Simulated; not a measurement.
**1T-SbTeI monolayer in a perpendicular field**

What dipole does a perpendicular field induce in the 1T-SbTeI monolayer, and does the gap follow? A positive field points along +c.

Calculated with an electronic-structure code; plane-wave DFT, PBE-D3(BJ), built-in PAW, in the first sound run; inputs show where later runs differ.

**1. Set-up**

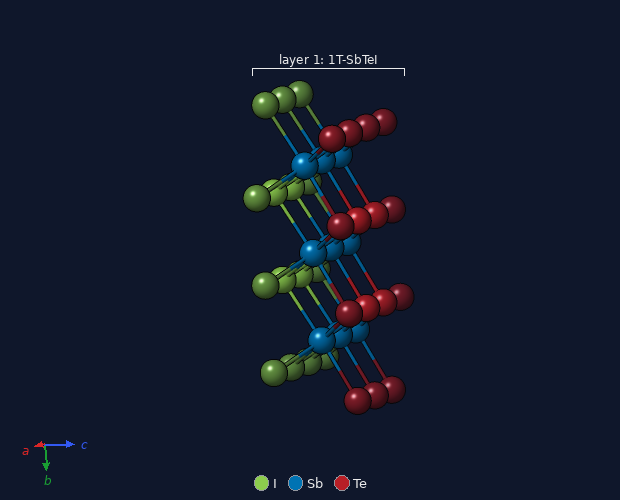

The cell as given, from the side, with the c axis across the page (iodine green, antimony blue, tellurium red). 2×2×1 cells are drawn. Some periodic images of atoms are drawn too.

The cell holds 3 atoms: 1 I, 1 Sb and 1 Te. Its edges and angles: a = 4.277 Å, b = 4.277 Å, c = 21.127 Å, α = 90.0°, β = 90.0°, γ = 120.0°. Vacuum lies along c.

As a file:

```cif
data_structure
_symmetry_space_group_name_H-M 'P 1'
_symmetry_Int_Tables_number 1
_cell_length_a 4.2772
_cell_length_b 4.2772
_cell_length_c 21.1274
_cell_angle_alpha 90.000
_cell_angle_beta 90.000
_cell_angle_gamma 120.000
_cell_volume 334.74
loop_
_atom_site_label
_atom_site_type_symbol
_atom_site_fract_x
_atom_site_fract_y
_atom_site_fract_z
_atom_site_occupancy
I1 I 0.66667 0.33333 0.42599 1
Sb2 Sb 0.00000 0.00000 0.50324 1
Te3 Te 0.33333 0.66667 0.57401 1
```

**2. Relaxation**

The starting cell is a guess, so the in-plane lattice and the atoms are relaxed first, with the slab cut off from its images along the normal. The program lengthens the vector along the normal by itself, so c and the volume that it reports differ from the typed ones.

input.yaml reads:

```yaml
crystal:
  lattice:
    - [4.27725, 0.0, 0.0]
    - [-2.138625, 3.7042071583, 0.0]
    - [0.0, 0.0, 21.1274305554]
  atoms:
    - { symbol: I, position: [0.6666666667, 0.3333333333, 0.4259864907] }
    - { symbol: Sb, position: [0.0, 0.0, 0.5032374727] }
    - { symbol: Te, position: [0.3333333333, 0.6666666667, 0.5740135093] }
  periodic: [true, true, false]
kpoints:
  mp_grid: { grid: [12, 12, 1] }
hamiltonian:
  xc: pbe
  dispersion: d3bj
scf:
  occupations: { method: fermi_dirac, width: 0.05 }
  convergence: { dr2_threshold: 1.0e-09 }
relax:
  f_tol: 0.004
  max_steps: 90
  cell: {}
output:
  write_potential: true
  write_density: true
  volumetric_format: npy
```

Command:

```sh
$ dft run input.yaml --threads 4 --pin off --max-ram 6144MiB --backend cpu --events-out ev --progress --plain --runs-dir out
```

Numbers of over 12 decimals in the logs are rounded to 6 here.

Log:

```text
Warning: crystal.periodic: the lattice vector that does not repeat stood 0.000° off the slab's normal, 21.127 Å along it as the deck builds it. The run solves the slab on a vector along the normal, 30.055 Å long, with every atom where it was (on the deck's vector they left 18.00 Å outside them, and the widest stretch free of ions among them is 1.63 Å). A fractional position that the run reports is one of the run's ce [...]
Warning: relax.cell: scf.convergence.dr2_threshold = 1e-9 eV is looser than the 1.74085177896e-10 eV advised for a relaxation that steers and ends on the stress (1e-10 eV for each atom of the cell: 3, times the square of relax.cell.stress_2d_tol = 0.05 N/m over 13.1 Å (the atoms' height at the walk's start and 5 Å past either face), 3.809e-2 GPa, over a crystal's default 0.05). What an SCF threshold leaves in a stress goes as its square root, and in the free energy as the threshold itself, and one threshold admits the most on a small cell: [figures from the program's tests cut] Set scf.convergence.dr2_threshold to 1.74085177896e-10 eV or tighter. [rest of the remark cut]
crystal.periodic: the lattice vector that does not repeat stood 0.000° off the slab's normal, 21.127 Å along it as the deck builds it. The run solves the slab on a vector along the normal, 30.055 Å long, with every atom where it was (on the deck's vector they left 18.00 Å outside them, and the widest stretch free of ions among them is 1.63 Å). A fractional position that the run reports is one of the run's cell, which [...]
Engine: dft, aarch64-unknown-linux-gnu
Pseudopotentials: kind: paw
Pseudopotential: I, paw, valence charge 17, recommended cutoff 420 eV (normal), I.paw
Pseudopotential: Sb, paw, valence charge 15, recommended cutoff 420 eV (normal), Sb.paw
Pseudopotential: Te, paw, valence charge 16, recommended cutoff 420 eV (normal), Te.paw
Functional definition: PBE
  parameter kappa = 0.804
  parameter beta = 0.066725
  exchange = pbe_x(kappa = kappa, mu = beta*pi^2/3)
  correlation = pbe_c(beta = beta)
Crystal: 3 atoms, lattice volume = 476.184 Å³
Basis set: ecut = 420 eV, 9263 PW (Γ), exchange–correlation on 60×60×432 points (8 copies of the dense FFT grid, shifted against one another)
Bands: 29, of which v1, the nominal top of the filled ones, is band 24 counted from 1 (23 counted from 0)
Symmetry: 6 space group operations
Space group: P3m1 (ITA 156), of the structure as read, at distance tolerance 7.8e-5 Å
k-points: 19 of 144 (time reversal used)
Non-local potential: I, projectors of the file, l = 0: 2, l = 1: 2, l = 2: 2, l = 3: 2
Non-local potential: Sb, projectors of the file, l = 0: 2, l = 1: 2, l = 2: 2, l = 3: 2
Non-local potential: Te, projectors of the file, l = 0: 2, l = 1: 2, l = 2: 2, l = 3: 2
PAW form: soft (Blöchl's): semilocal exchange-correlation on the pseudo side does not see the compensation charge
PAW one-centre angular grid: I, 590 points (default); XC on 64 Gauss nodes
PAW one-centre angular grid: Sb, 590 points (default); XC on 64 Gauss nodes
PAW one-centre angular grid: Te, 590 points (default); XC on 64 Gauss nodes
Initial density: superposition of atomic densities (neutral atoms: chi_scale 0, normalization atom), corrected by the library's trained network
Initial wavefunctions: pseudopotential atomic-orbital guess
Functional: x = pbe(κ = 0.804, μ = 0.219515), c = pbe(β = 0.066725)
SCF iter   1: F=—  HF=-20978.438437 eV  |F-HF|=—  |Δ(HF+E_count)|=         —  Δρ=1.31e-3  dr2=1.90e-1  ethr=1.77e-3  ⟨swp⟩=16.5  Hψ=4038  notcnv=0
preconditioner: auto → Resta (q_TF=auto, 1.861 Å⁻¹)  ε∞=1.6  [insulator: Δε(μ)=0.704 eV  Ē_g=9.104 eV  σ=0.050 eV  W_gap=1.00  n_scr=58 (ndim 8)  ℏωp=7.2 eV  f_vac=0.765  D(μ)=0.00/eV (n_scr^D=0)  ε∞_Penn≈1.6  vacuum switching on, ρ_ref=6.0e-3 e/Å³]
SCF iter   2: F=—  HF=-20978.527934 eV  |F-HF|=—  |Δ(HF+E_count)|=   8.95e-2  Δρ=4.03e-3  dr2=1.24e0  ethr=3.96e-4  ⟨swp⟩=5.5  Hψ=1328  notcnv=0  defer=14  recentre
SCF iter   3: F=—  HF=-20978.420326 eV  |F-HF|=—  |Δ(HF+E_count)|=   1.08e-1  Δρ=4.89e-4  dr2=5.57e-3  ethr=3.96e-4  ⟨swp⟩=4.8  Hψ=1120  notcnv=0  defer=14
SCF iter   4: F=—  HF=-20978.420863 eV  |F-HF|=—  |Δ(HF+E_count)|=   5.36e-4  Δρ=2.59e-4  dr2=9.31e-4  ethr=1.16e-5  ⟨swp⟩=3.4  Hψ=1201  notcnv=0  defer=15
SCF iter   5: F=—  HF=-20978.420981 eV  |F-HF|=—  |Δ(HF+E_count)|=   1.18e-4  Δρ=1.42e-4  dr2=1.05e-4  ethr=1.94e-6  ⟨swp⟩=2.2  Hψ=648  notcnv=0  defer=15
SCF iter   6: F=—  HF=-20978.421052 eV  |F-HF|=—  |Δ(HF+E_count)|=   7.13e-5  Δρ=3.97e-5  dr2=1.28e-5  ethr=2.19e-7  ⟨swp⟩=3.1  Hψ=1110  notcnv=0  defer=15
SCF iter   7: F=—  HF=-20978.421043 eV  |F-HF|=—  |Δ(HF+E_count)|=   8.80e-6  Δρ=1.83e-5  dr2=3.92e-6  ethr=2.66e-8  ⟨swp⟩=3.1  Hψ=1256  notcnv=0  defer=15
SCF iter   8: F=—  HF=-20978.420978 eV  |F-HF|=—  |Δ(HF+E_count)|=   6.53e-5  Δρ=5.86e-6  dr2=4.75e-7  ethr=8.17e-9  ⟨swp⟩=2.4  Hψ=908  notcnv=0  defer=15
SCF iter   9: F=—  HF=-20978.420978 eV  |F-HF|=—  |Δ(HF+E_count)|=   5.12e-8  Δρ=1.53e-6  dr2=2.59e-8  ethr=9.90e-10  ⟨swp⟩=3.5  Hψ=1021  notcnv=0  defer=15
SCF iter  10: F=—  HF=-20978.420978 eV  |F-HF|=—  |Δ(HF+E_count)|=   4.33e-9  Δρ=4.97e-7  dr2=1.73e-9  ethr=5.41e-11  ⟨swp⟩=3.3  Hψ=915  notcnv=0  defer=15
SCF iter  11: F=-20978.420978 eV  HF=-20978.420978 eV  |F-HF|=6.22e-10  |Δ(HF+E_count)|=   1.80e-9  Δρ=8.49e-8  dr2=1.61e-10  ethr=2.08e-12  ⟨swp⟩=11.8  Hψ=3800  notcnv=0
SCF 1 converged in 11 iterations: F = -20978.420978 eV  dr2 = 1.61e-10
  greatest PAW one-centre occupation: 0.999 electrons in one spin orbital (limit 2), on the I atom at site 0 (counted from 0), in its partial waves of l = 2
relax step   1: F+E_penalty+E_count = -20978.42097793 eV  Δ(F+E_penalty+E_count) = +0.000e0 eV  max|allowed force component| = 2.015e0 eV/Å  Δτ_max = 0.0000 Å  P = +3.918 N/m  Ω = 476.184 Å³  fix = [c, alpha, beta]  reactions: c +0.000 N/m  (11 SCF iters, accepted)
Crystal: 3 atoms, lattice volume = 480.985 Å³
Basis set: ecut = 420 eV, 9323 PW (Γ), exchange–correlation on 60×60×432 points (8 copies of the dense FFT grid, shifted against one another)
Initial density: handed on by an earlier stage of this run
Initial wavefunctions: those handed on with the density
iter 1 solved again at ethr=3.24e-4 eV; its pass at ethr=3.10e-3 eV (dr2=1.55e-1 eV) is discarded
SCF iter   1: F=—  HF=-20978.883533 eV  |F-HF|=—  |Δ(HF+E_count)|=         —  Δρ=2.68e-3  dr2=1.53e-1  ethr=3.24e-4  ⟨swp⟩=2.0  Hψ=3967  notcnv=0
[...]
SCF iter   2: F=—  HF=-20978.972965 eV  |F-HF|=—  |Δ(HF+E_count)|=   3.67e-2  Δρ=2.67e-3  dr2=5.95e-1  ethr=1.50e-4  ⟨swp⟩=5.1  Hψ=1477  notcnv=0  defer=6  recentre
SCF iter   3: F=—  HF=-20978.930757 eV  |F-HF|=—  |Δ(HF+E_count)|=   4.22e-2  Δρ=9.64e-4  dr2=1.21e-2  ethr=1.50e-4  ⟨swp⟩=4.6  Hψ=1027  notcnv=0  defer=7
SCF iter   4: F=—  HF=-20978.929351 eV  |F-HF|=—  |Δ(HF+E_count)|=   1.41e-3  Δρ=3.14e-4  dr2=2.93e-4  ethr=2.52e-5  ⟨swp⟩=2.0  Hψ=760  notcnv=0  defer=7
SCF iter   5: F=—  HF=-20978.929357 eV  |F-HF|=—  |Δ(HF+E_count)|=   6.05e-6  Δρ=8.60e-5  dr2=2.97e-5  ethr=6.10e-7  ⟨swp⟩=3.2  Hψ=970  notcnv=0  defer=7
SCF iter   6: F=—  HF=-20978.929356 eV  |F-HF|=—  |Δ(HF+E_count)|=   1.37e-6  Δρ=2.67e-5  dr2=5.80e-6  ethr=6.19e-8  ⟨swp⟩=2.6  Hψ=1023  notcnv=0  defer=7
SCF iter   7: F=—  HF=-20978.929358 eV  |F-HF|=—  |Δ(HF+E_count)|=   1.97e-6  Δρ=6.22e-6  dr2=2.79e-7  ethr=1.21e-8  ⟨swp⟩=2.9  Hψ=1153  notcnv=0  defer=7
SCF iter   8: F=—  HF=-20978.929291 eV  |F-HF|=—  |Δ(HF+E_count)|=   6.64e-5  Δρ=2.03e-6  dr2=1.72e-8  ethr=5.81e-10  ⟨swp⟩=3.8  Hψ=1180  notcnv=0  defer=7
SCF iter   9: F=—  HF=-20978.929291 eV  |F-HF|=—  |Δ(HF+E_count)|=   3.12e-8  Δρ=5.99e-7  dr2=1.33e-9  ethr=3.59e-11  ⟨swp⟩=3.4  Hψ=1172  notcnv=0  defer=7
SCF iter  10: F=-20978.929291 eV  HF=-20978.929291 eV  |F-HF|=5.46e-11  |Δ(HF+E_count)|=   5.54e-9  Δρ=1.11e-7  dr2=6.83e-11  ethr=2.08e-12  ⟨swp⟩=10.4  Hψ=3437  notcnv=0
SCF 3 converged in 10 iterations: F = -20978.929291 eV  dr2 = 6.83e-11
relax step   3: F+E_penalty+E_count = -20978.92929132 eV  Δ(F+E_penalty+E_count) = -6.193e-2 eV  max|allowed force component| = 1.424e-1 eV/Å  Δτ_max = 0.1102 Å  P = -0.158 N/m  Ω = 474.780 Å³  energy of the carried Pulay correction = +4.941e-5 eV  fix = [c, alpha, beta]  reactions: c -0.000 N/m  (10 SCF iters, accepted)
[...]
relax step   4: F+E_penalty+E_count = -20978.93325121 eV  Δ(F+E_penalty+E_count) = -3.960e-3 eV  max|allowed force component| = 2.926e-2 eV/Å  Δτ_max = 0.0304 Å  P = -0.146 N/m  Ω = 470.753 Å³  energy of the carried Pulay correction = +1.920e-4 eV  fix = [c, alpha, beta]  reactions: c -0.000 N/m  (8 SCF iters, accepted)
[...]
relax step   5: F+E_penalty+E_count = -20978.93373528 eV  Δ(F+E_penalty+E_count) = -4.841e-4 eV  max|allowed force component| = 1.068e-2 eV/Å  Δτ_max = 0.0026 Å  P = +0.021 N/m  Ω = 467.978 Å³  energy of the carried Pulay correction = +2.909e-4 eV  fix = [c, alpha, beta]  reactions: c +0.000 N/m  (8 SCF iters, accepted)
[...]
relax step   6: F+E_penalty+E_count = -20978.93375627 eV  Δ(F+E_penalty+E_count) = -2.099e-5 eV  max|allowed force component| = 1.825e-3 eV/Å  Δτ_max = 0.0022 Å  P = -0.000 N/m  Ω = 467.955 Å³  energy of the carried Pulay correction = +2.917e-4 eV  fix = [c, alpha, beta]  reactions: c -0.000 N/m  (6 SCF iters, accepted)
Initial wavefunctions: pseudopotential atomic-orbital guess (no wavefunctions were taken with the density)
iter 1 solved again at ethr=2.97e-6 eV; its pass at ethr=3.10e-3 eV (dr2=1.43e-3 eV) is discarded
SCF iter   1: F=—  HF=-20978.933553 eV  |F-HF|=—  |Δ(HF+E_count)|=         —  Δρ=7.26e-6  dr2=4.97e-8  ethr=2.97e-6  ⟨swp⟩=5.0  Hψ=5622  notcnv=0
eigensolver tolerance schedule: the retry pair's looser diagonalisation over-reported the residual by 28657.18 of it (diagonalisation noise at an unbounded share of the residual, at the tolerance the schedule requests for it); recorded, not acted on — ethr = c·dr2/N_el stays at c = 1.0e-1
preconditioner: auto → Resta (q_TF=auto, 1.867 Å⁻¹)  ε∞=1.7  [insulator: Δε(μ)=1.268 eV  Ē_g=8.592 eV  σ=0.050 eV  W_gap=1.00  n_scr=58 (ndim 8)  ℏωp=7.3 eV  f_vac=0.745  D(μ)=0.00/eV (n_scr^D=0)  ε∞_Penn≈1.7  vacuum switching on, ρ_ref=5.4e-3 e/Å³]
SCF iter   2: F=—  HF=-20978.933484 eV  |F-HF|=—  |Δ(HF+E_count)|=   6.93e-5  Δρ=3.57e-6  dr2=6.46e-8  ethr=1.04e-10  ⟨swp⟩=5.5  Hψ=1824  notcnv=0
SCF iter   3: F=—  HF=-20978.933484 eV  |F-HF|=—  |Δ(HF+E_count)|=   5.18e-8  Δρ=2.87e-6  dr2=5.40e-7  ethr=1.04e-10  ⟨swp⟩=3.1  Hψ=1028  notcnv=0  recentre
SCF iter   4: F=—  HF=-20978.933484 eV  |F-HF|=—  |Δ(HF+E_count)|=   3.61e-8  Δρ=1.29e-6  dr2=4.55e-9  ethr=1.04e-10  ⟨swp⟩=2.3  Hψ=645  notcnv=0
SCF iter   5: F=-20978.933484 eV  HF=-20978.933484 eV  |F-HF|=8.00e-11  |Δ(HF+E_count)|=   3.51e-9  Δρ=2.74e-7  dr2=1.24e-10  ethr=2.08e-12  ⟨swp⟩=15.3  Hψ=4517  notcnv=0
SCF 7 converged in 5 iterations: F = -20978.933484 eV  dr2 = 1.24e-10
relax step   7: F+E_penalty+E_count = -20978.93348381 eV  Δ(F+E_penalty+E_count) = +2.725e-4 eV  max|allowed force component| = 1.815e-3 eV/Å  Δτ_max = 0.0000 Å  P = -0.001 N/m  Ω = 467.955 Å³  fix = [c, alpha, beta]  reactions: c -0.000 N/m  stress off target by 9.77e-4 N/m on what of the cell is left free  SCF on the basis re-selected at this cell (its energy is not comparable with the rows above)  (5 SCF iters)
basis re-selected at this cell: Δ(F+E_penalty+E_count) = +2.725e-4 eV, ΔP = -0.001 N/m vs the last step (what re-selecting the basis moved, of the pressure what is left beyond the Pulay correction that the steps carried, after the strain that the cell walked since its last selection, with what the two solves' SCF thresholds leave and, on support functions, any second-order correction that the steps lacked; it is no m [...]
SCF converged after 5 iterations
Free energy (F): -20978.933484 eV
Harris-Foulkes:  -20978.933484 eV  (|F-HF|=8.00e-11)
Internal energy: -20978.933484 eV  (E = F + TS)
E sigma→0 (E₀):  -20978.933484 eV
Entropy (-TS):   -0.000000 eV (-0.000 meV/atom)
Fermi energy:    -4.624107 eV
--- Per-component energies (eV) ---
  E_band       = -1442.333506
  E_kinetic    = 574.413906
  E_local      = -80318.509576  (includes V_loc(G=0)·N_el)
  E_nonlocal   = -40.657309
  E_hartree    = 39978.194663
  E_xc         = -390.065731
  E_vxc        = -327.748253  (∫ρ·V_xc dr)
  E_paw        = -14051.295140  (= ΣΔE_a)
  E_vpaw       = -1286.221195  (= ΣTr[D̂ρ^β])
  E_aug_tail   = -0.000182  (compensation charges beyond the density's cutoff)
  E_ewald      = 33269.839122
  E_disp       = -0.853238  (pairwise vdW)
  E_smearing   = -0.000000  (= −TS)
  E_closure    = -0.000000  (closes the sum)
  Σ components = -20978.933484   (vs F -20978.933484, Δ=0.00e0)
--- Forces (eV/Å), atoms counted from 1 ---
  atom   1  I      0.00000000    -0.00000000    -0.00036868
  atom   2  Sb    -0.00000000    -0.00000000     0.00181529
  atom   3  Te    -0.00000000     0.00000000    -0.00144619
  max |Σ_I F_I| component: 4.20e-7 eV/Å
--- 2D stress c σ (N/m, compression-positive) ---
       -0.000977       0.000000       0.000000
        0.000000      -0.000977      -0.000000
        0.000000      -0.000000      -0.000000
  P = ½ c Tr σ = -0.0010 N/m
--- Band table (eV; the first three rows and the last of 19) ---
  k-point 0: bands = [... 20 lower, -6.6993, -6.0955, -6.0955, -5.8292, -4.0452, -3.4868, -3.4868, -0.7516, ... 1 higher]
  k-point 1: bands = [... 20 lower, -6.8605, -6.4496, -6.0800, -5.4753, -3.8060, -3.4079, -3.3732, -0.6553, ... 1 higher]
  k-point 2: bands = [... 20 lower, -7.1920, -6.9011, -6.1154, -5.3694, -3.7156, -3.1075, -2.8078, -0.4661, ... 1 higher]
  k-point 18: bands = [... 20 lower, -8.8908, -7.0409, -6.9019, -5.9894, -2.9191, -2.4081, -2.0603, 1.2333, ... 1 higher]
  the weakly bound empty levels are not read free of the cell's end (no_gap_told)
--- Relaxed structure (6 steps of the walk, 6 accepted, 1 SCFs on fresh bases) ---
  F+E_penalty+E_count = -20978.93348381 eV   max|allowed force component| = 1.815e-3 eV/Å   (the final SCF, on the basis selected at the relaxed cell)
  cell:  # Å, volume = 467.9555 Å³
    - [4.240134, 0.0, 0]
    - [-2.120067, 3.672064, 0]
    - [0, 0, 30.054861]
  atoms:
    - { symbol: I, position: [0.666667, 0.333333, 0.288017] }
    - { symbol: Sb, position: [0, 0, 0.356054] }
    - { symbol: Te, position: [0.333333, 0.666667, 0.412648] }
```

The job ended after 53 s (4 threads of Arm Neoverse V1, shared host; peak memory 0.89 GiB).

Step by step:

```csv
step,energy less that of the first step (eV),largest force component (eV/Å),volume (Å³)
1,0.0000,2.0153,476.18
2,-0.4464,0.6780,480.99
3,-0.5083,0.1424,474.78
4,-0.5123,0.0293,470.75
5,-0.5128,0.0107,467.98
6,-0.5128,0.0018,467.96
7*,-0.5125,0.0018,467.96
```

Relaxation steps marked * repeat the geometry before them on a plane-wave basis chosen anew for their cell, so energy and pressure can jump there.

Forces are held to the 6 operations that the run works with; a distortion that breaks them can't arise in this run.

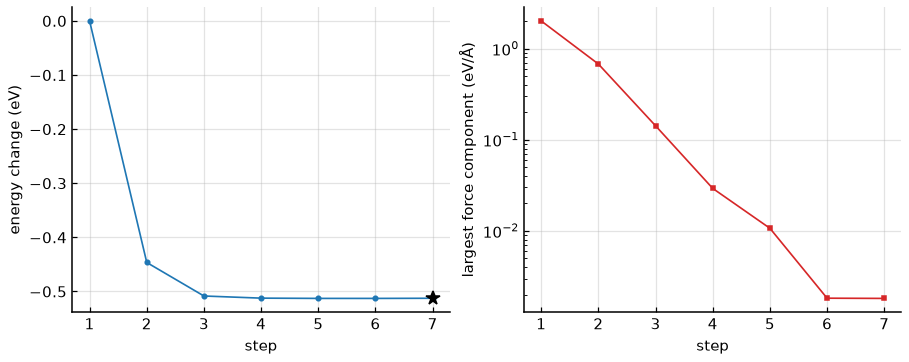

Energy and largest force along the relaxation. Stars mark steps on a basis chosen anew.

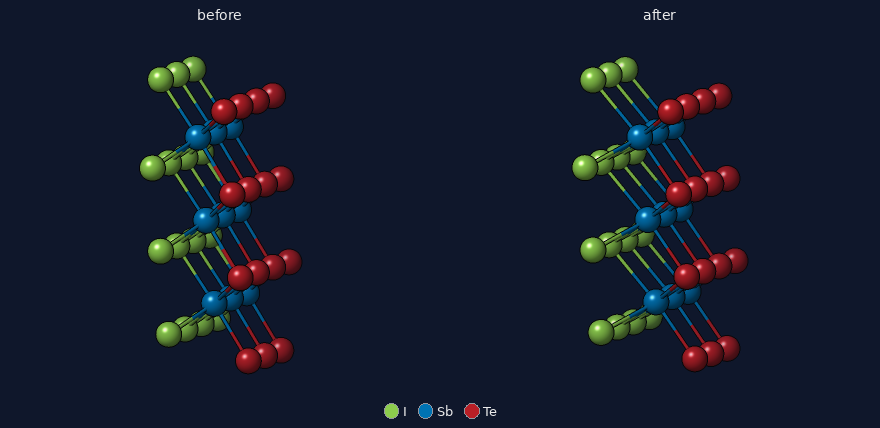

Before and after, at one scale.

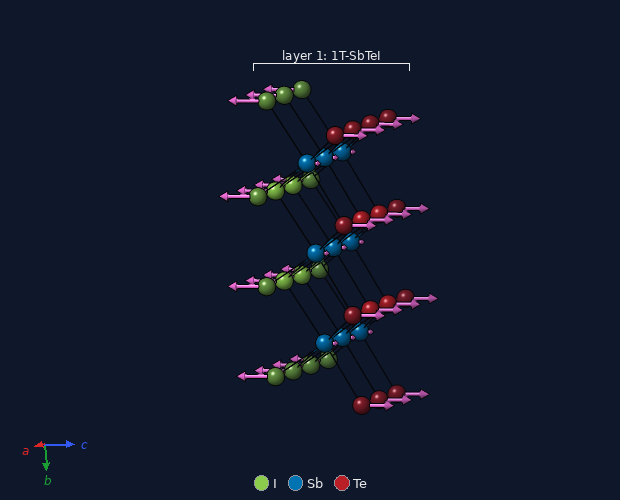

Displacements in the relaxation, exaggerated, measured against the changing cell; the longest in the cell stands for 0.34 Å. 2×2×1 cells are drawn. Some periodic images of atoms are drawn too.

```csv
cell as run,before,after,change
a (Å),4.277,4.240,-0.9 %
b (Å),4.277,4.240,-0.9 %
```

The atoms that moved most (Å, along periodic axes as changes of fractional coordinates times the final cell, across vacuum about the mean position):

```csv
atom,dx,dy,dz,length
I1,0.000,0.000,-0.344,0.344
Te3,0.000,0.000,0.275,0.275
Sb2,0.000,0.000,0.069,0.069
```

Final coordinates:

```xyz
3
Lattice="4.2401 0.0000 0.0000 -2.1201 3.6721 0.0000 0.0000 0.0000 30.0549" Properties=species:S:1:pos:R:3
I     2.1201    1.2240    8.6563
Sb    0.0000    0.0000   10.7012
Te    0.0000    2.4480   12.4021
```

The lattice constant a goes from 4.277 to 4.240 Å.

(Part 1 of 3 ends here.)

[Logs are printed without paths, hosts, clocks, repeated set-up lines and the standing remarks that a program may print on its own settings, such as how far it seeks lower states.]

[Hosts, paths, dates, database ids (printed as entryN), source tags and the programs' standing remarks are cut or masked in the printed files.]

[Maps of the electrostatic potential energy from the program leave out the sawtooth potential of an applied field or a dipole correction, so their vacuum need not be flat; planar profiles and work functions include it.]
